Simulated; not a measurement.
# 2H-VSeTe bilayer: how its atoms lie

2H-VSeTe bilayer; a = 3.428 Å in the plane. The picture shows the structure after relaxing cell and atoms with PBE with D4 dispersion.

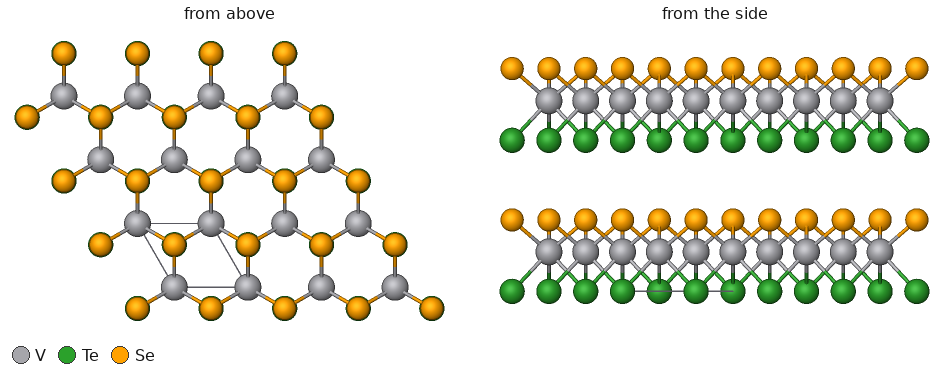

Two layers lie on one another. The gap between them, from the highest nuclei of one to the lowest of the next, measures 3.71 Å, and no bonds cross it. Atoms on its two sides lie straight above one another. Each V has three Se and three Te neighbours, 2.47–2.70 Å away, at the corners of a distorted trigonal prism. Seen from above, the lower neighbours of V hide right under the upper ones, as in any trigonal prism that stands upright.

Measured cost: 5.3 min on 4 threads of Arm Neoverse V1, shared host (cell relaxation, PBE-D4, spin-polarised, VTeSe, 6 atoms, k-mesh 12×12×1, cutoff 420 eV).
